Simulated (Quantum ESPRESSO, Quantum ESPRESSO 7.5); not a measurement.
# 1T-ZrSSe, 1 layer, stepped through biaxial strain

Wanted: a table for 1T-ZrSSe, 1 layer against biaxial strain, and what can be fitted to it.

Main program and level: Quantum ESPRESSO 7.5; plane-wave DFT, PBE, GBRV ultrasoft pseudopotentials.

**1. The starting structure**

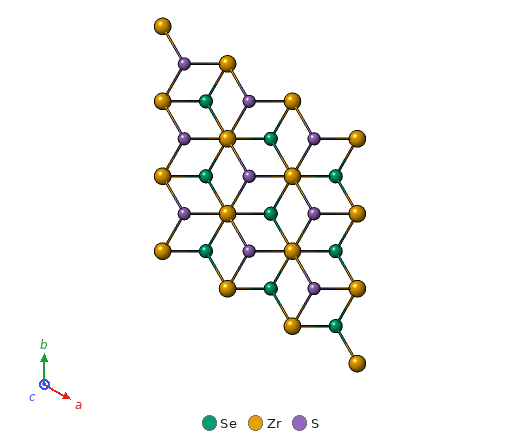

The cell as given, from above (selenium teal, zirconium orange, sulfur purple). 3×3×1 cells are drawn. Some periodic images of atoms are drawn too.

The cell holds 3 atoms: 1 Se, 1 Zr and 1 S. Cell: a = 3.740 Å, b = 3.740 Å, c = 18.302 Å, α = 90.0°, β = 90.0°, γ = 120.0°. It derives from ZrSSe. Vacuum lies along c.

Set-up: Cell and atoms are first relaxed; each strained cell is then held and the atoms relax in it. A periodic run with 15 Å of vacuum in the starting cell and a dipole correction gives the vacuum levels, and bands follow along a path. The bands are repeated with spin-orbit coupling and fully relativistic files.

Members -2, -1, 0, 1 and 2 took the same steps and show in the table alone.

This sheet is a model structure: its symmetry is held, and its stability is not tested here.

**2. Relaxing cell and ions of the reference**

What the set-up leaves free in this member is relaxed.

ref.relax.in reads:

```
&control
  prefix = 'ref.relax'
  outdir = './out'
  pseudo_dir = './pseudo'
  nstep = 80
  forc_conv_thr = 0.0004
  calculation = 'vc-relax'
  etot_conv_thr = 1e-06
/
&system
  ibrav = 0
  nat = 3
  ntyp = 3
  ecutwfc = 50
  ecutrho = 250
  occupations = 'smearing'
  smearing = 'fd'
  degauss = 0.004
/
&electrons
  conv_thr = 1e-09
  mixing_beta = 0.4
  electron_maxstep = 120
  mixing_mode = 'plain'
/
&ions
/
&cell
  cell_dofree = '2Dxy'
  press_conv_thr = 0.3
/
ATOMIC_SPECIES
  Se  78.9710  se_pbe_v1.uspp.F.UPF
  Zr  91.2240  zr_pbe_v1.uspp.F.UPF
  S   32.0600  s_pbe_v1.4.uspp.F.UPF
CELL_PARAMETERS angstrom
  3.74000000000000 0.00000000000000 0.00000000000000
  -1.87000000000000 3.23893501015380 0.00000000000000
  0.00000000000000 0.00000000000000 18.30225777998044
ATOMIC_POSITIONS crystal
  Se  0.666666666700 0.333333333300 0.409785507895
  Zr  0.000000000000 0.000000000000 0.506750633389
  S   0.333333333300 0.666666666700 0.590214492105
K_POINTS automatic
  12 12 1 0 0 0
```

On the command line:

```bash
$ OMP_NUM_THREADS=1 mpirun -n 4 pw.x -nk 4 -in ref.relax.in > ref.relax.out
```

The program printed:

```text
Program PWSCF v.7.5 starts
[citation notice left out]

     Parallel version (MPI & OpenMP), running on       4 processor cores
     Number of MPI processes:                 4
     Threads/MPI process:                     1

     MPI processes distributed on     1 nodes
[...]
Current dimensions of program PWSCF are:
     Max number of different atomic species (ntypx) = 10
     Max number of k-points (npk) =  40000
     Max angular momentum in pseudopotentials (lmaxx) =  4
     Message from routine setup:
     using ibrav=0 with symmetry is DISCOURAGED, use correct ibrav instead

     K-points division:     npool     =       4
     Subspace diagonalization in iterative solution of the eigenvalue problem:
     a serial algorithm will be used

     G-vector sticks info
     --------------------
     sticks:   dense  smooth     PW     G-vecs:    dense   smooth      PW
     Sum         859     685    199                99757    71435   11407

     Using Slab Decomposition

     bravais-lattice index     =            0
     lattice parameter (alat)  =       7.0676  a.u.
     unit-cell volume          =    1496.1499 (a.u.)^3
     number of atoms/cell      =            3
     number of atomic types    =            3
     number of electrons       =        24.00
     number of Kohn-Sham states=           16
     kinetic-energy cutoff     =      50.0000  Ry
     charge density cutoff     =     250.0000  Ry
     scf convergence threshold =      1.0E-09
     mixing beta               =       0.4000
     number of iterations used =            8  plain     mixing
     energy convergence thresh.=      1.0E-06
     force convergence thresh. =      4.0E-04
     press convergence thresh. =      3.0E-01
     Exchange-correlation=  SLA  PW   PBX  PBC
                           (   1   4   3   4   0   0   0)
     nstep                     =           80

     celldm(1)=   7.067576  celldm(2)=   0.000000  celldm(3)=   0.000000
     celldm(4)=   0.000000  celldm(5)=   0.000000  celldm(6)=   0.000000

     crystal axes: (cart. coord. in units of alat)
               a(1) = (   1.000000   0.000000   0.000000 )
               a(2) = (  -0.500000   0.866025   0.000000 )
               a(3) = (   0.000000   0.000000   4.893652 )

     reciprocal axes: (cart. coord. in units 2 pi/alat)
               b(1) = (  1.000000  0.577350 -0.000000 )
               b(2) = (  0.000000  1.154701  0.000000 )
               b(3) = (  0.000000 -0.000000  0.204346 )

     PseudoPot. # 1 for Se read from file:
     ./pseudo/se_pbe_v1.uspp.F.UPF
     Pseudo is Ultrasoft + core correction, Zval =  6.0
     Generated by new atomic code, or converted to UPF format
     Using radial grid of  877 points,  6 beta functions with:
                l(1) =   0
                l(2) =   0
                l(3) =   1
                l(4) =   1
                l(5) =   2
                l(6) =   2
     Q(r) pseudized with  8 coefficients,  rinner =    1.300   1.300   1.300
                                                       1.300   1.300

     PseudoPot. # 2 for Zr read from file:
     ./pseudo/zr_pbe_v1.uspp.F.UPF
     Pseudo is Ultrasoft + core correction, Zval = 12.0
     Generated by new atomic code, or converted to UPF format
     Using radial grid of  887 points,  6 beta functions with:
                l(1) =   0
                l(2) =   0
                l(3) =   1
                l(4) =   1
                l(5) =   2
                l(6) =   2
     Q(r) pseudized with  6 coefficients,  rinner =    1.200   1.200   1.200
                                                       1.200   1.200

     PseudoPot. # 3 for S  read from file:
     ./pseudo/s_pbe_v1.4.uspp.F.UPF
     Pseudo is Ultrasoft + core correction, Zval =  6.0
     Generated by new atomic code, or converted to UPF format
     Using radial grid of  907 points,  6 beta functions with:
                l(1) =   0
                l(2) =   0
                l(3) =   1
                l(4) =   1
                l(5) =   2
                l(6) =   2
     Q(r) pseudized with  8 coefficients,  rinner =    1.300   1.300   1.300
                                                       1.300   1.300

     atomic species   valence    mass     pseudopotential
     Se                6.00    78.97100     Se( 1.00)
     Zr               12.00    91.22400     Zr( 1.00)
     S                 6.00    32.06000     S ( 1.00)

      6 Sym. Ops. (no inversion) found

   Cartesian axes

     site n.     atom                  positions (alat units)
         1        Se     tau(   1) = (   0.5000000   0.2886751   2.0053476  )
         2        Zr     tau(   2) = (   0.0000000   0.0000000   2.4798612  )
         3        S      tau(   3) = (  -0.0000000   0.5773503   2.8883042  )

     number of k points=    19  Fermi-Dirac smearing, width (Ry)=  0.0040
                       cart. coord. in units 2pi/alat
        k(    1) = (   0.0000000   0.0000000   0.0000000), wk =   0.0138889
        k(    2) = (   0.0000000   0.0962250   0.0000000), wk =   0.0833333
        k(    3) = (   0.0000000   0.1924501   0.0000000), wk =   0.0833333
        k(    4) = (   0.0000000   0.2886751   0.0000000), wk =   0.0833333
        k(    5) = (   0.0000000   0.3849002   0.0000000), wk =   0.0833333
        k(    6) = (   0.0000000   0.4811252   0.0000000), wk =   0.0833333
        k(    7) = (   0.0000000  -0.5773503   0.0000000), wk =   0.0416667
        k(    8) = (   0.0833333   0.1443376   0.0000000), wk =   0.0833333
        k(    9) = (   0.0833333   0.2405626   0.0000000), wk =   0.1666667
        k(   10) = (   0.0833333   0.3367877   0.0000000), wk =   0.1666667
[...]
k(   19) = (   0.3333333   0.5773503   0.0000000), wk =   0.0277778

     Dense  grid:    99757 G-vectors     FFT dimensions: (  36,  36, 180)

     Smooth grid:    71435 G-vectors     FFT dimensions: (  32,  32, 160)

     Estimated max dynamical RAM per process >     168.49 MB

     Estimated total dynamical RAM >     600.91 MB

     Initial potential from superposition of free atoms

     starting charge      23.9977, renormalised to      24.0000

     negative rho (up, down):  6.003E-02 0.000E+00
     Starting wfcs are   21 randomized atomic wfcs

     total cpu time spent up to now is        2.0 secs

     per-process dynamical memory:    84.0 Mb

     Self-consistent Calculation

     iteration #  1     ecut=    50.00 Ry     beta= 0.40
     Davidson diagonalization with overlap
     ethr =  1.00E-02,  avg # of iterations =  2.0

     Threshold (ethr) on eigenvalues was too large:
[...]
Energy error            =      5.3E-03 Ry
     Gradient error          =      4.1E-02 Ry/Bohr
     Cell gradient error     =      1.1E+01 kbar

     number of scf cycles    =   2
     number of bfgs steps    =   1

     enthalpy           old  =    -167.1621503965 Ry
     enthalpy           new  =    -167.1674232667 Ry

     CASE: enthalpy          _new < enthalpy          _old

     new trust radius        =       0.0565072707 bohr
     new conv_thr            =       0.0000000010 Ry

     new unit-cell volume =   1481.33769 a.u.^3 (   219.51160 Ang^3 )
     density =      1.53000 g/cm^3

CELL_PARAMETERS (angstrom)
   3.721440548   0.000000000   0.000000000
  -1.860720274   3.222862054   0.000000000
   0.000000000   0.000000000  18.302257780

ATOMIC_POSITIONS (crystal)
Se               0.6666666667        0.3333333333        0.4128648323
Zr               0.0000000000        0.0000000000        0.5067903954
S                0.3333333333        0.6666666667        0.5870954057

[...]
NEW-OLD atomic charge density approx. for the potential
     New effective cutoffs (rho, wfc):  252.38   50.50

     negative rho (up, down):  6.264E-02 0.000E+00

     total cpu time spent up to now is       46.0 secs

     per-process dynamical memory:    88.9 Mb

     Self-consistent Calculation

     iteration #  1     ecut=    50.00 Ry     beta= 0.40
     Davidson diagonalization with overlap
     ethr =  1.00E-06,  avg # of iterations =  7.4

     negative rho (up, down):  6.262E-02 0.000E+00

     total cpu time spent up to now is       48.7 secs

     total energy              =    -167.17136314 Ry
     estimated scf accuracy    <       0.00090102 Ry

[...]
iteration #  9     ecut=    50.00 Ry     beta= 0.40
[...]
negative rho (up, down):  6.266E-02 0.000E+00

[...]
End of self-consistent calculation

[...]
the Fermi energy is    -1.2076 ev

!    total energy              =    -167.17171728 Ry
     estimated scf accuracy    <          7.3E-10 Ry
     smearing contrib. (-TS)   =      -0.00002954 Ry
     internal energy E=F+TS    =    -167.17168775 Ry

     The total energy is F=E-TS. E is the sum of the following terms:
     one-electron contribution =    -591.29468356 Ry
     hartree contribution      =     296.15977859 Ry
     xc contribution           =     -55.84864104 Ry
     ewald contribution        =     183.81185827 Ry

     convergence has been achieved in   9 iterations

     negative rho (up, down):  6.266E-02 0.000E+00

     Forces acting on atoms (cartesian axes, Ry/au):

     atom    1 type  1   force =     0.00000000    0.00000000    0.02820187
     atom    2 type  2   force =     0.00000000    0.00000000   -0.00009801
     atom    3 type  3   force =     0.00000000    0.00000000   -0.02810386

     Total force =     0.039814     Total SCF correction =     0.000076

     Computing stress (Cartesian axis) and pressure

     negative rho (up, down):  6.266E-02 0.000E+00
          total   stress  (Ry/bohr**3)                   (kbar)     P=       -9.72
  -0.00004176  -0.00000000   0.00000000           -6.14       -0.00        0.00
  -0.00000000  -0.00004176   0.00000000           -0.00       -6.14        0.00
   0.00000000  -0.00000000  -0.00011470            0.00       -0.00      -16.87

     Energy error            =      4.3E-03 Ry
     Gradient error          =      2.8E-02 Ry/Bohr
     Cell gradient error     =      6.1E+00 kbar

     number of scf cycles    =   3
     number of bfgs steps    =   2

     enthalpy           old  =    -167.1674232667 Ry
     enthalpy           new  =    -167.1717172836 Ry

     CASE: enthalpy          _new < enthalpy          _old

     new trust radius        =       0.0847609061 bohr
     new conv_thr            =       0.0000000007 Ry

     new unit-cell volume =   1471.48629 a.u.^3 (   218.05177 Ang^3 )
     density =      1.54024 g/cm^3

CELL_PARAMETERS (angstrom)
   3.709045486   0.000000000   0.000000000
  -1.854522743   3.212127615   0.000000000
   0.000000000   0.000000000  18.302257780

ATOMIC_POSITIONS (crystal)
Se               0.6666666667        0.3333333333        0.4153155431
Zr               0.0000000000        0.0000000000        0.5067893012
S                0.3333333333        0.6666666667        0.5846457891

[...]
NEW-OLD atomic charge density approx. for the potential
     New effective cutoffs (rho, wfc):  254.07   50.83

     negative rho (up, down):  6.267E-02 0.000E+00

     total cpu time spent up to now is       65.2 secs

     per-process dynamical memory:    88.9 Mb

[...]
!    total energy              =    -167.17504118 Ry
[...]
Total force =     0.012407     Total SCF correction =     0.000051
[...]
number of bfgs steps    =   3
[...]
new trust radius        =       0.0340657056 bohr
[...]
!    total energy              =    -167.17534554 Ry
[...]
Total force =     0.001505     Total SCF correction =     0.000034
[...]
number of bfgs steps    =   4
[...]
new trust radius        =       0.0048735515 bohr
[...]
!    total energy              =    -167.17540023 Ry
[...]
Total force =     0.000970     Total SCF correction =     0.000009
[...]
number of bfgs steps    =   5
[...]
WARNING: bfgs curvature condition failed, Theta= 0.881
     new trust radius        =       0.0053609066 bohr
[...]
!    total energy              =    -167.17545342 Ry
[...]
Total force =     0.000753     Total SCF correction =     0.000008
[...]
number of bfgs steps    =   6
[...]
new trust radius        =       0.0080413600 bohr
[...]
!    total energy              =    -167.17552353 Ry
[...]
Total force =     0.000631     Total SCF correction =     0.000016
[...]
number of bfgs steps    =   7
[...]
new trust radius        =       0.0120620399 bohr
[...]
!    total energy              =    -167.17560893 Ry
[...]
Total force =     0.000486     Total SCF correction =     0.000001
[...]
number of bfgs steps    =   8
[...]
new trust radius        =       0.0180930599 bohr
[...]
!    total energy              =    -167.17569325 Ry
[...]
Total force =     0.000274     Total SCF correction =     0.000003
[...]
number of bfgs steps    =   9
[...]
new trust radius        =       0.0201933862 bohr
[...]
!    total energy              =    -167.17572625 Ry
[...]
Total force =     0.000053     Total SCF correction =     0.000002
[...]
number of bfgs steps    =  10
[...]
new trust radius        =       0.0003261017 bohr
[...]
Self-consistent Calculation

     iteration #  1     ecut=    50.00 Ry     beta= 0.40
     Davidson diagonalization with overlap
     ethr =  1.00E-06,  avg # of iterations =  2.0

     Threshold (ethr) on eigenvalues was too large:
     Diagonalizing with lowered threshold

     Davidson diagonalization with overlap
     ethr =  7.81E-11,  avg # of iterations =  4.0

     negative rho (up, down):  6.278E-02 0.000E+00

     total cpu time spent up to now is      219.9 secs

     total energy              =    -167.17572626 Ry
     estimated scf accuracy    <          4.8E-09 Ry

     iteration #  2     ecut=    50.00 Ry     beta= 0.40
[...]
[key lines of the parts left out:]
the Fermi energy is    -1.2286 ev
```

Elapsed: 4.4 min, on 4 MPI ranks of Arm Neoverse V1, shared host; peak memory 0.75 GiB; 18 min of CPU time.

Relaxation path:

```
step  energy less that of the first step (eV)  largest force (eV/Å)  volume (Å³)
   1                                   0.0000                1.3208       221.71
   2                                  -0.0717                1.0414       220.62
   3                                  -0.1302                0.7251       219.51
   4                                  -0.1754                0.2269       218.05
   5                                  -0.1795                0.0281       217.78
   6                                  -0.1803                0.0187       218.06
   7                                  -0.1810                0.0149       218.36
   8                                  -0.1820                0.0128       218.82
   9                                  -0.1831                0.0100       219.51
  10                                  -0.1843                0.0057       220.54
  11                                  -0.1847                0.0011       221.70
  12                                  -0.1847                0.0006       221.71
  13                                  -0.1847                0.0006       221.71
```

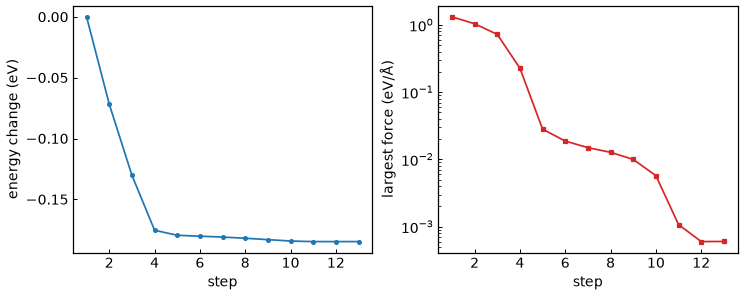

Energy and largest force along the relaxation.

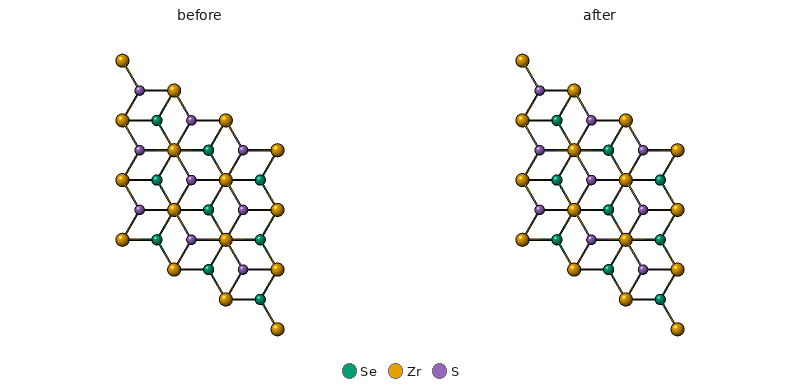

Before and after, at one scale.

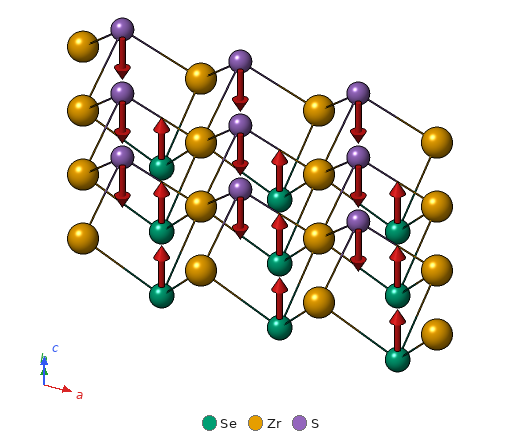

Displacements in the relaxation, exaggerated, measured against the changing cell; the longest in the cell stands for 0.14 Å. 3×3×1 cells are drawn. Some periodic images of atoms are drawn too.

```
cell as run  before  after  change
      a (Å)   3.740  3.740  +0.0 %
      b (Å)   3.740  3.740  +0.0 %
```

The atoms that moved most (Å, along periodic axes as changes of fractional coordinates times the final cell, across vacuum about the mean position):

```
atom     dx     dy      dz  length
  S3  0.000  0.000  -0.138   0.138
 Se1  0.000  0.000   0.137   0.137
```

The relaxed structure:

```cif
data_structure
_symmetry_space_group_name_H-M 'P 1'
_symmetry_Int_Tables_number 1
_cell_length_a 3.7401
_cell_length_b 3.7401
_cell_length_c 18.3023
_cell_angle_alpha 90.000
_cell_angle_beta 90.000
_cell_angle_gamma 120.000
_cell_volume 221.71
loop_
_atom_site_label
_atom_site_type_symbol
_atom_site_fract_x
_atom_site_fract_y
_atom_site_fract_z
_atom_site_occupancy
Se1 Se 0.66667 0.33333 0.41725 1
Zr2 Zr 0.00000 0.00000 0.50684 1
S3 S 0.33333 0.66667 0.58266 1
```

 The last row is no step: it is a fresh SCF in the final cell with a new plane-wave basis, +0 meV from the row before.

This step gave:

| Quantity | Value |
| --- | --- |
| free energy | -2274.5416 eV |
| Fermi energy | -1.229 eV |

(Part 1 of 9 ends here.)

[Logs are printed without paths, hosts, clocks, repeated set-up lines and the standing remarks that a program may print on its own settings, such as how far it seeks lower states.]

[Hosts, paths, dates, database ids (printed as entryN), source tags and the programs' standing remarks are cut or masked in the printed files.]

[Maps of the electrostatic potential energy from the unnamed code leave out the sawtooth potential of an applied field or a dipole correction, so their vacuum need not be flat; planar profiles and work functions include it.]
